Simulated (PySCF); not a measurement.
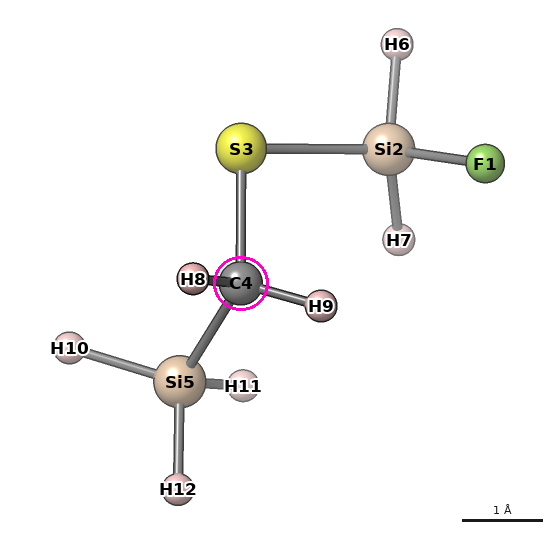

Orthographic view. Distant atoms are faded towards the background colour. Computed geometry: PBE0-D3(BJ)/def2-SVP optimisation. No frequency run is at hand to confirm it as a minimum.

Q: Name the neighbours of the circled atom.

A: The circled atom is C4; it is bonded to S3, Si5, H8, H9.

Q: What is the shortest path along bonds from the circled atom to H7?

A: C4–S3–Si2–H7, 3 bonds; through space the two are 3.36 Å apart.

Q: Which two atoms are farthest apart in space?

A: H6 and H12, 6.52 Å.

Q: Of Si5 and H11, which is nearer the viewer?

A: Si5; the bond to H11 points away from the viewer, so it looks shorter than its 1.49 Å.

Timing: the PBE0-D3(BJ)/def2-SVP geometry optimisation behind this (12 atoms in its input) needed 44 s of wall time on one thread of Arm Neoverse V2, with a peak memory of 0.5 GiB. The host was shared with other jobs, which can slow a run.
